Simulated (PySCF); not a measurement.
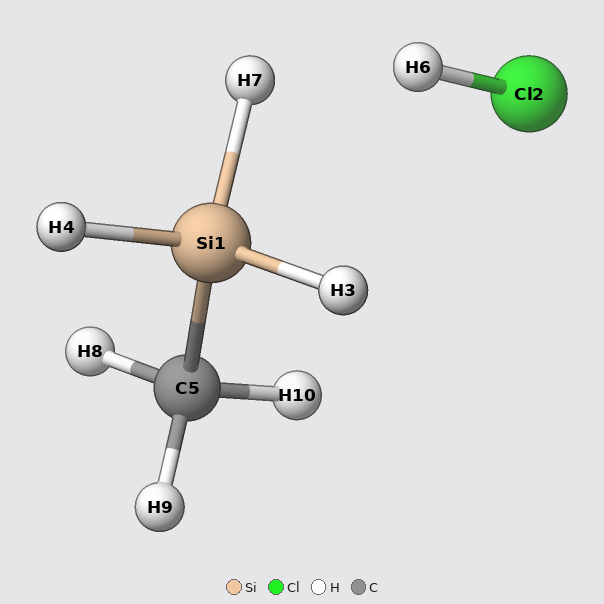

The atoms are numbered. Computed geometry: PBE0-D4/def2-TZVP optimisation. No frequency run is at hand to confirm it as a minimum.

Which atoms are bonded, and how long are the bonds?

```
  bond  length (Å)
Si1–H3       1.486
Si1–H4       1.486
Si1–C5       1.866
Si1–H7       1.497
Cl2–H6       1.285
 C5–H8       1.092
 C5–H9       1.092
C5–H10       1.092
```

A run of the PBE0-D4/def2-TZVP calculation behind this (10 atoms in its input) took 2.9 min of wall time on 4 threads of Arm Neoverse V2. The host was shared with other jobs, which can slow a run.
